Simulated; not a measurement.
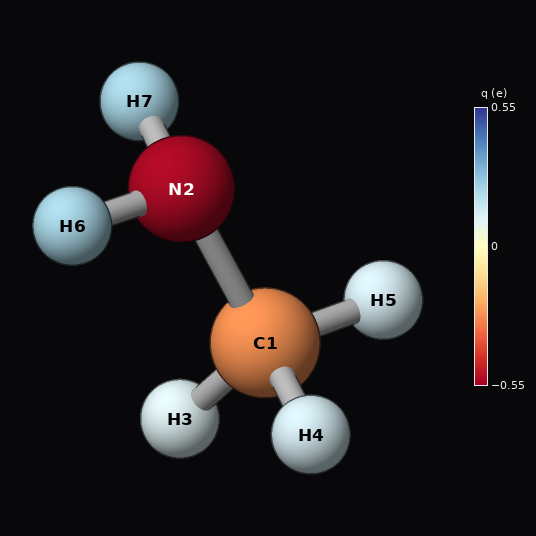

Atoms are coloured by their Mulliken charges. The computed structure is the end point of a PBE0-D4/def2-TZVP optimisation. No frequency run is at hand to confirm it as a minimum. Level of theory: RKS PBE0-D4/def2-TZVP.

Give the Mulliken charges atom by atom.

| atom | value (e) |
| --- | --- |
| C1 | −0.27 |
| N2 | −0.52 |
| H3 | 0.10 |
| H4 | 0.12 |
| H5 | 0.12 |
| H6 | 0.22 |
| H7 | 0.22 |

Mulliken values depend strongly on the basis set and can even reverse the polarity of a bond.

The PBE0-D4/def2-TZVP relaxation behind this (7 atoms in its input) took 8 s of wall time on 2 threads of Intel Xeon Platinum 8375C. The host was shared, so the time is rough. The program was a development build.
